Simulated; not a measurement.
**MoSi2N4/MoSi2N4 (MoSi2N4 type bilayer): the gap up the ladder of methods**

What gap does each level of theory give for MoSi2N4/MoSi2N4 (MoSi2N4 type bilayer), and in what time?

Main program and level: unnamed code; density functionals, hybrids and G0W0, plane waves, PAW.

## (1) The starting structure

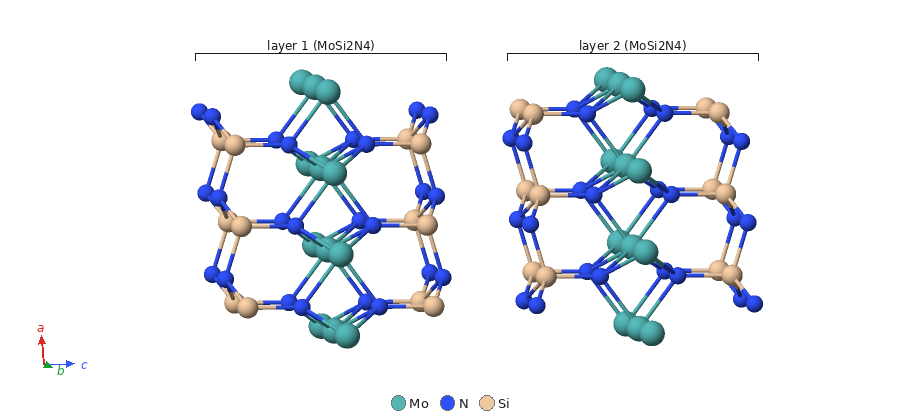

The cell as given, from the side, with the c axis across the page (molybdenum teal, nitrogen blue, silicon light orange). 3×2×1 cells are drawn. Bonds to atoms that aren't drawn are left out. Some periodic images of atoms are drawn too.

The cell holds 14 atoms: 2 Mo, 8 N and 4 Si. Cell: a = 2.894 Å, b = 2.894 Å, c = 56.700 Å, α = 90.0°, β = 90.0°, γ = 120.0°. Regions: layer 1 (MoSi2N4), 7 atoms (1 Mo, 4 N and 2 Si); layer 2 (MoSi2N4), 7 atoms (1 Mo, 4 N and 2 Si). Vacuum lies along c.

As a file:

```xyz
14
Lattice="2.8945 0.0000 0.0000 -1.4472 2.5067 0.0000 0.0000 0.0000 56.7000" Properties=species:S:1:pos:R:3
Mo    0.0000    0.0000   23.4621
N     0.0000    1.6711   24.7044
N     0.0000    1.6711   22.2191
Si    0.0000    1.6711   26.4434
Si    0.0000    1.6711   20.4791
N     1.4472    0.8356   26.9460
N     1.4472    0.8356   19.9687
Mo    0.0000    0.0000   33.2379
N     1.4472    0.8356   34.4809
N     1.4472    0.8356   31.9956
Si    1.4472    0.8356   36.2209
Si    1.4472    0.8356   30.2566
N     0.0000    1.6711   36.7313
N     0.0000    1.6711   29.7540
```

The structure was relaxed with PBE-D3(BJ). At the settings of the band run the largest force is still 0.13 eV/Å. The runs that relaxed it are not among those shown. The Coulomb interaction is cut off across the vacuum.

The logs state that the PAW files were generated under PBE.

## (2) PBE on the 9×9×1 mesh

Levels along a band path and on the mesh show where this functional puts the band edges.

This step: DFT, PBE, plane waves, PAW; PAW set soft_1.

The input, input.yaml:

```yaml
crystal:
  lattice:
    - [2.8944902083, 0.0, 0.0]
    - [-1.4472451041, 2.5067020514, 0.0]
    - [0.0, 0.0, 56.7]
  atoms:
    - { symbol: Mo, position: [0.0, 0.0, 0.4137932901] }
    - { symbol: "N", position: [0.3333333333, 0.6666666667, 0.4357039036] }
    - { symbol: "N", position: [0.3333333333, 0.6666666667, 0.3918716826] }
    - { symbol: Si, position: [0.3333333333, 0.6666666667, 0.4663730812] }
    - { symbol: Si, position: [0.3333333333, 0.6666666667, 0.3611838387] }
    - { symbol: "N", position: [0.6666666667, 0.3333333333, 0.4752382644] }
    - { symbol: "N", position: [0.6666666667, 0.3333333333, 0.3521819916] }
    - { symbol: Mo, position: [0.0, 0.0, 0.5862067099] }
    - { symbol: "N", position: [0.6666666667, 0.3333333333, 0.6081283174] }
    - { symbol: "N", position: [0.6666666667, 0.3333333333, 0.5642960964] }
    - { symbol: Si, position: [0.6666666667, 0.3333333333, 0.6388161613] }
    - { symbol: Si, position: [0.6666666667, 0.3333333333, 0.5336269188] }
    - { symbol: "N", position: [0.3333333333, 0.6666666667, 0.6478180084] }
    - { symbol: "N", position: [0.3333333333, 0.6666666667, 0.5247617356] }
  periodic: [true, true, false]
kpoints:
  mp_grid: { grid: [9, 9, 1] }
  band_path:
    path:
      - [0, 0, 0]
      - [0.5, 0, 0]
      - [0.3333333333333, 0.3333333333333, 0]
      - [0, 0, 0]
    npoints: 10
hamiltonian:
  xc: pbe
  pseudopotentials: { kind: paw, paw: { folder: soft_1 } }
scf:
  occupations: { method: fermi_dirac, width: 0.02 }
  n_extra_bands: 8
output:
  eigenvalues: true
  forces: true
  stress: true
  write_density: true
  write_potential: true
  elf: true
  volumetric_format: npy
```

Command:

```console
dft run input.yaml --threads 8 --pin off --max-ram 17510MiB --backend cpu --events-out ev --progress --plain --runs-dir out
```

Numbers of over 12 decimals in the logs are rounded to 6 here.

What it wrote:

```text
scf.n_extra_bands = 8 over 42 filled bands (N_el = 84.0): the run solves 50 bands
Engine: dft, aarch64-unknown-linux-gnu
Pseudopotentials: kind: paw
Pseudopotential: Mo, paw, valence charge 14, recommended cutoff 420 eV (normal), soft_1/Mo.paw
Pseudopotential: N, paw, valence charge 5, recommended cutoff 420 eV (normal), soft_1/N.paw
Pseudopotential: Si, paw, valence charge 4, recommended cutoff 420 eV (normal), soft_1/Si.paw
Functional definition: PBE
  parameter kappa = 0.804
  parameter beta = 0.066725
  exchange = pbe_x(kappa = kappa, mu = beta*pi^2/3)
  correlation = pbe_c(beta = beta)
Crystal: 14 atoms, lattice volume = 411.394 Å³
Basis set: ecut = 420 eV, 8049 PW (Γ), exchange–correlation on 40×40×768 points (8 copies of the dense FFT grid, shifted against one another)
Bands: 50, of which v1, the nominal top of the filled ones, is band 42 counted from 1 (41 counted from 0)
Symmetry: 12 space group operations
Space group: P-3m1 (ITA 164), of the structure as read, at distance tolerance 7.4e-5 Å
k-points: 12 of 81
Non-local potential: Mo, projectors of the file, l = 0: 3, l = 1: 2, l = 2: 2, l = 3: 1
Non-local potential: N, projectors of the file, l = 0: 2, l = 1: 2, l = 2: 1
Non-local potential: Si, projectors of the file, l = 0: 2, l = 1: 2, l = 2: 1
PAW form: soft (Blöchl's): semilocal exchange-correlation on the pseudo side does not see the compensation charge
PAW one-centre angular grid: Mo, 590 points (default); XC on 64 Gauss nodes
PAW one-centre angular grid: N, 110 points (default); XC on 64 Gauss nodes
PAW one-centre angular grid: Si, 110 points (default); XC on 64 Gauss nodes
Initial density: superposition of atomic densities (neutral atoms: chi_scale 0, normalization atom)
Initial wavefunctions: pseudopotential atomic-orbital guess
Functional: x = pbe(κ = 0.804, μ = 0.219515), c = pbe(β = 0.066725)
SCF iter   1: F=—  HF=-15559.622330 eV  |F-HF|=—  |Δ(HF+E_count)|=         —  Δρ=1.23e-1  dr2=7.30e1  ethr=3.10e-3  ⟨swp⟩=14.2  Hψ=4723  notcnv=0
preconditioner: auto → Resta (q_TF=auto, 2.094 Å⁻¹)  ε∞=2.4  [insulator: Δε(μ)=1.955 eV  Ē_g=12.990 eV  σ=0.020 eV  W_gap=1.00  n_scr=36 (ndim 8)  ℏωp=15.1 eV  f_vac=0.641  D(μ)=0.00/eV (n_scr^D=0)  ε∞_Penn≈2.4  vacuum switching on, ρ_ref=1.2e-2 e/Å³]
SCF iter   2: F=—  HF=-15544.175150 eV  |F-HF|=—  |Δ(HF+E_count)|=    1.54e1  Δρ=6.79e-2  dr2=2.77e1  ethr=3.10e-3  ⟨swp⟩=6.8  Hψ=2462  notcnv=0  defer=22
SCF iter   3: F=—  HF=-15540.611478 eV  |F-HF|=—  |Δ(HF+E_count)|=    3.56e0  Δρ=2.53e-2  dr2=2.64e0  ethr=3.10e-3  ⟨swp⟩=5.2  Hψ=1714  notcnv=0  defer=27
SCF iter   4: F=—  HF=-15540.152132 eV  |F-HF|=—  |Δ(HF+E_count)|=   4.59e-1  Δρ=1.09e-2  dr2=2.91e-1  ethr=3.10e-3  ⟨swp⟩=3.0  Hψ=965  notcnv=0  defer=30
SCF iter   5: F=—  HF=-15540.198511 eV  |F-HF|=—  |Δ(HF+E_count)|=   4.64e-2  Δρ=4.82e-3  dr2=1.39e-1  ethr=3.46e-4  ⟨swp⟩=3.7  Hψ=1354  notcnv=0  defer=30
SCF iter   6: F=—  HF=-15540.179226 eV  |F-HF|=—  |Δ(HF+E_count)|=   1.93e-2  Δρ=2.47e-3  dr2=3.61e-2  ethr=1.66e-4  ⟨swp⟩=4.2  Hψ=1115  notcnv=0  defer=30
SCF iter   7: F=—  HF=-15540.177524 eV  |F-HF|=—  |Δ(HF+E_count)|=   1.70e-3  Δρ=1.08e-3  dr2=1.56e-2  ethr=4.29e-5  ⟨swp⟩=4.2  Hψ=1576  notcnv=0  defer=30
SCF iter   8: F=—  HF=-15540.175735 eV  |F-HF|=—  |Δ(HF+E_count)|=   1.79e-3  Δρ=5.20e-4  dr2=1.79e-3  ethr=1.86e-5  ⟨swp⟩=3.8  Hψ=1104  notcnv=0  defer=30
SCF iter   9: F=—  HF=-15540.175565 eV  |F-HF|=—  |Δ(HF+E_count)|=   1.70e-4  Δρ=9.40e-5  dr2=4.69e-5  ethr=2.13e-6  ⟨swp⟩=3.5  Hψ=1412  notcnv=0  defer=30
SCF iter  10: F=—  HF=-15540.176013 eV  |F-HF|=—  |Δ(HF+E_count)|=   4.48e-4  Δρ=3.41e-5  dr2=5.20e-6  ethr=5.59e-8  ⟨swp⟩=3.8  Hψ=1526  notcnv=0  defer=30
SCF iter  11: F=—  HF=-15540.176013 eV  |F-HF|=—  |Δ(HF+E_count)|=   5.34e-7  Δρ=9.58e-6  dr2=4.31e-7  ethr=6.19e-9  ⟨swp⟩=3.1  Hψ=1323  notcnv=0  defer=30
SCF iter  12: F=-15540.176013 eV  HF=-15540.176013 eV  |F-HF|=6.70e-9  |Δ(HF+E_count)|=   1.95e-8  Δρ=3.37e-6  dr2=3.14e-8  ethr=1.19e-10  ⟨swp⟩=32.3  Hψ=8626  notcnv=0
SCF 1 converged in 12 iterations: F = -15540.176013 eV  dr2 = 3.14e-8
[...]
NSCF: frozen V_eff on 31 k-points
WARN: The output density's exchange-correlation potential varies sharply where the density is thin. Do not read a vacuum level from v_tot or v_xc, or from such a field of the output density. On a cell that repeats whose density bears no net charge and no dipole along the vacuum's axis use v_es (v_loc + v_h of the components); under efield.dipole_correction with no amplitude use v_es + v_field, which holds any externa [...]
SCF converged after 12 iterations
Free energy (F): -15540.176013 eV
Harris-Foulkes:  -15540.176013 eV  (|F-HF|=6.70e-9)
Internal energy: -15540.176013 eV  (E = F + TS)
E sigma→0 (E₀):  -15540.176013 eV
Fermi energy:    -4.466833 eV
--- Per-component energies (eV) ---
  E_band       = -1630.061265
  E_kinetic    = 2075.584343
  E_local      = -705817.623792  (includes V_loc(G=0)·N_el)
  E_nonlocal   = 656.465034
  E_hartree    = 351595.129832
  E_xc         = -1064.209250
  E_vxc        = -1247.228972  (∫ρ·V_xc dr)
  E_paw        = -9494.537199  (= ΣΔE_a)
  E_vpaw       = -487.507527  (= ΣTr[D̂ρ^β])
  E_aug_tail   = 0.007219  (compensation charges beyond the density's cutoff)
  E_ewald      = 346509.007801
  E_smearing   = -0.000000  (= −TS)
  E_closure    = -0.000000  (closes the sum)
  Σ components = -15540.176013   (vs F -15540.176013, Δ=0.00e0)
--- Forces (eV/Å), atoms counted from 1 ---
  atom   1  Mo     0.00000000     0.00000000    -0.01985490
  atom   2  N      0.00000000     0.00000000     0.00767744
  atom   3  N      0.00000000     0.00000000    -0.01873878
  atom   4  Si     0.00000000     0.00000000     0.01727557
  atom   5  Si     0.00000000     0.00000000    -0.12970929
  atom   6  N      0.00000000    -0.00000000     0.01265795
  atom   7  N      0.00000000    -0.00000000    -0.06787196
  atom   8  Mo    -0.00000000    -0.00000000     0.01985490
  atom   9  N      0.00000000    -0.00000000     0.01873878
  atom  10  N     -0.00000000    -0.00000000    -0.00767744
  atom  11  Si    -0.00000000    -0.00000000     0.12970929
  atom  12  Si     0.00000000    -0.00000000    -0.01727557
  atom  13  N     -0.00000000     0.00000000     0.06787196
  atom  14  N     -0.00000000     0.00000000    -0.01265795
  max |Σ_I F_I| component: 8.33e-17 eV/Å
--- 2D stress c σ (N/m, compression-positive) ---
        9.102932       0.000000       0.000000
        0.000000       9.102932       0.000000
        0.000000       0.000000       0.000000
  P = ½ c Tr σ = 9.1029 N/m
--- Band table (eV; the first three rows and the last of 12) ---
  k-point 0: bands = [... 38 lower, -7.9052, -7.3427, -5.4098, -5.3034, -2.5616, -2.5616, -2.5607, -2.5607, ... 4 higher]
  k-point 1: bands = [... 38 lower, -7.6016, -7.2954, -5.6433, -5.5979, -2.7530, -2.6793, -2.6021, -2.6019, ... 4 higher]
  k-point 2: bands = [... 38 lower, -7.7464, -7.4078, -6.3456, -6.3283, -2.6755, -2.6541, -2.6526, -2.5838, ... 4 higher]
  k-point 11: bands = [... 38 lower, -7.6259, -7.6259, -5.7037, -5.7037, -3.6026, -3.6026, -1.2776, -1.2776, ... 4 higher]
```

Wall time 6.3 s (8 threads of Arm Neoverse V2, shared host); peak memory 1.4 GiB; 48 s of CPU time.

This step gave:

```
filled bands                    : 42
gap                             : 1.701 eV
valence top at                  : Γ
conduction bottom at            : K
least direct gap                : 2.101 eV
cell height                     : 56.70 Å
thickness between outer atoms   : 16.76 Å
ionisation potential (top face) : 5.303 eV
electron affinity (top face)    : 3.602 eV
```

Over mesh and path the gap is 1.701 eV, from k = Γ to k = (0.333, 0.333, 0.000). The least direct gap found is 2.101 eV, at k = (0.333, 0.333, 0.000). The program's warnings for this run: xc potential rough in thin density.

## (3) PBE+SOC on the 9×9×1 mesh

This run has two-component orbitals with spin-orbit coupling.

This step: DFT, PBE with spin-orbit coupling, plane waves, PAW; PAW set soft_1.

input.yaml: that of step 2 with these lines changed.

```diff
@@ -24,14 +24,13 @@
   band_path:
-    path:
-      - [0, 0, 0]
-      - [0.5, 0, 0]
-      - [0.3333333333333, 0.3333333333333, 0]
-      - [0, 0, 0]
-    npoints: 10
+    path: [[0.0, 0.0, 0.0], [0.5, 0.0, 0.0], [0.3333333333, 0.3333333333, 0.0]]
+    npoints: 1
 hamiltonian:
   xc: pbe
-  pseudopotentials: { kind: paw, paw: { folder: soft_1 } }
+  pseudopotentials: { kind: paw_fr, paw: { folder: soft_1 } }
 scf:
-  occupations: { method: fermi_dirac, width: 0.02 }
-  n_extra_bands: 8
+  occupations: { method: fixed }
+  n_extra_bands: 16
+magnetization:
+  noncollinear: true
+  spin_orbit: true
 output:
```

What it wrote:

```text
[...]
non-collinear run that drives no moment, with spin-orbit: no starting moment large enough to seed its density (crystal.atoms[].spin), no starting occupations that ask for one, no magnetisation constraint and no magnetic field, so the semilocal B_xc is pinned to zero
Crystal: 14 atoms, lattice volume = 411.394 Å³
Basis set: ecut = 420 eV, 8049 PW (Γ), exchange–correlation on 40×40×768 points (8 copies of the dense FFT grid, shifted against one another)
Bands: 100, of which v1, the nominal top of the filled ones, is band 84 counted from 1 (83 counted from 0)
Symmetry: 12 space group operations + 12 with time reversal
[...]
k-points: 12 of 81
Projection manifold: j_resolved (fully-relativistic pseudo-atomic orbitals)
[...]
atom  10  N      0.00000000    -0.00000000    -0.00774508
  atom  11  Si    -0.00000000    -0.00000000     0.12944056
  atom  12  Si    -0.00000000    -0.00000000    -0.01694088
  atom  13  N     -0.00000000     0.00000000     0.06783200
  atom  14  N      0.00000000     0.00000000    -0.01263526
  max |Σ_I F_I| component: 3.24e-17 eV/Å
--- 2D stress c σ (N/m, compression-positive) ---
        9.092637       0.000000       0.000000
        0.000000       9.092637       0.000000
        0.000000       0.000000       0.000000
  P = ½ c Tr σ = 9.0926 N/m
--- Band table (eV; the first three rows and the last of 12) ---
  k-point 0: bands = [... 80 lower, -5.4093, -5.4093, -5.3030, -5.3030, -2.6104, -2.6104, -2.6097, -2.6097, ... 12 higher]
  k-point 1: bands = [... 80 lower, -5.6426, -5.6426, -5.5972, -5.5972, -2.7674, -2.7674, -2.7023, -2.7023, ... 12 higher]
  k-point 2: bands = [... 80 lower, -6.3444, -6.3444, -6.3271, -6.3271, -2.7114, -2.7114, -2.6763, -2.6763, ... 12 higher]
  k-point 11: bands = [... 80 lower, -5.7676, -5.7676, -5.6378, -5.6378, -3.6049, -3.6049, -3.6020, -3.6020, ... 12 higher]
[key lines of the parts left out:]
SCF converged after 12 iterations
Magnetization: |M| = 0.0000 μB,  M = (+0.0000, +0.0000, +0.0000) μB
Free energy (F): -15542.525322 eV
Fermi energy:    -5.303001 eV
```

Elapsed: 40 s, on 8 threads; peak memory 4.6 GiB; 5.1 min of CPU time.

Numbers from this step:

* gap: 1.698 eV
* valence top at: Γ
* conduction bottom at: K
* least direct gap: 2.033 eV
* cell height: 56.70 Å
* thickness between outer atoms: 16.76 Å
* ionisation potential (top face): 5.303 eV
* electron affinity (top face): 3.605 eV

Over mesh and listed points the gap is 1.698 eV, from k = Γ to k = (0.333, 0.333, 0.000). The least direct gap found is 2.033 eV, at k = (0.333, 0.333, 0.000). PBE+SOC against PBE: 1.698 − 1.701 = −0.003 eV, with the same mesh, set of files (read in its fully relativistic form for the spin-orbit run) and cutoff, and both edges at the same k points. The spin-orbit run sees mesh and listed points alone, so its gap is an upper bound: the coupling can move an edge off these points, and the change over the zone, its sign included where it is small, is not known. The program's warnings for this run: xc potential rough in thin density.

## (4) HSE06 on the 6×6×1 mesh

HSE06 mixes in a quarter of exact exchange at short range.

This step: DFT, HSE06, plane waves, PAW; PAW set soft_1.

input.yaml: that of step 3 with these lines changed.

```diff
@@ -22,3 +22,3 @@
 kpoints:
-  mp_grid: { grid: [9, 9, 1] }
+  mp_grid: { grid: [6, 6, 1] }
   band_path:
@@ -27,17 +27,8 @@
 hamiltonian:
-  xc: pbe
-  pseudopotentials: { kind: paw_fr, paw: { folder: soft_1 } }
+  xc: hse06
+  pseudopotentials: { kind: paw, paw: { folder: soft_1 } }
 scf:
   occupations: { method: fixed }
-  n_extra_bands: 16
-magnetization:
-  noncollinear: true
-  spin_orbit: true
+  n_extra_bands: 8
 output:
   eigenvalues: true
-  forces: true
-  stress: true
-  write_density: true
-  write_potential: true
-  elf: true
-  volumetric_format: npy
```

What it wrote:

```text
[...]
davidson cushion auto → on  (no smearing: the cushion is to keep the highest requested band from converging to the state above it; pin scf.eigensolver.cushion to override)
Crystal: 14 atoms, lattice volume = 411.394 Å³
Basis set: ecut = 420 eV, 8049 PW (Γ)
Bands: 50, of which v1, the nominal top of the filled ones, is band 42 counted from 1 (41 counted from 0)
Symmetry: 12 space group operations
[...]
k-points: 7 of 36
[...]
k-point 0: bands = [... 38 lower, -8.8078, -8.2864, -6.0032, -5.9012, -2.2584, -2.2584, -2.2576, -2.2576, ... 4 higher]
  k-point 1: bands = [... 38 lower, -8.6019, -8.3052, -6.6464, -6.6277, -2.4663, -2.3749, -2.3544, -2.3536, ... 4 higher]
  k-point 2: bands = [... 38 lower, -8.6628, -8.3113, -7.3743, -7.3159, -2.2607, -2.2545, -2.2523, -2.1659, ... 4 higher]
  k-point 6: bands = [... 38 lower, -8.6143, -8.6143, -6.2320, -6.2320, -3.6372, -3.6372, -0.8220, -0.8220, ... 4 higher]
  the weakly bound empty levels are not read free of the cell's end (exact_exchange)
[key lines of the parts left out:]
Free energy (F): -15545.816708 eV
Fermi energy:    -5.901169 eV
```

The job ended after 64 s (8 threads; peak memory 6.9 GiB; 7.7 min of CPU time).

Numbers from this step:

```
gap                             : 2.264 eV
valence top at                  : Γ
conduction bottom at            : K
least direct gap                : 2.595 eV
ionisation potential (top face) : 5.901 eV
electron affinity (top face)    : 3.637 eV
exact-exchange fraction         : 0.25
```

Over mesh and listed points the gap is 2.264 eV, from k = Γ to k = (0.333, 0.333, 0.000). The least direct gap found is 2.595 eV, at k = (0.333, 0.333, 0.000). HSE06 against PBE: 2.264 − 1.701 = +0.563 eV. The runs also differ in mesh (9×9×1 and 6×6×1), so how much of this comes from the functional alone is not known. The program's warnings for this run: metallic iterate.

[end of part 1 of 2]

[Paths, hosts, dates, memory and timing lines, banners, echoed tables and standing remarks are left out of the program output.]

[Logs are printed without paths, hosts, clocks, repeated set-up lines and the standing remarks that a program may print on its own settings, such as how far it seeks lower states.]

[Runs of the session that timed out or met a known fault of the program may be left out.]

[Cells called generated may have been cut or substituted from an entry of the Crystallography Open Database or the Materials Project.]

[Hosts, paths, dates, database ids (printed as entryN), source tags and the programs' standing remarks are cut or masked in the printed files.]
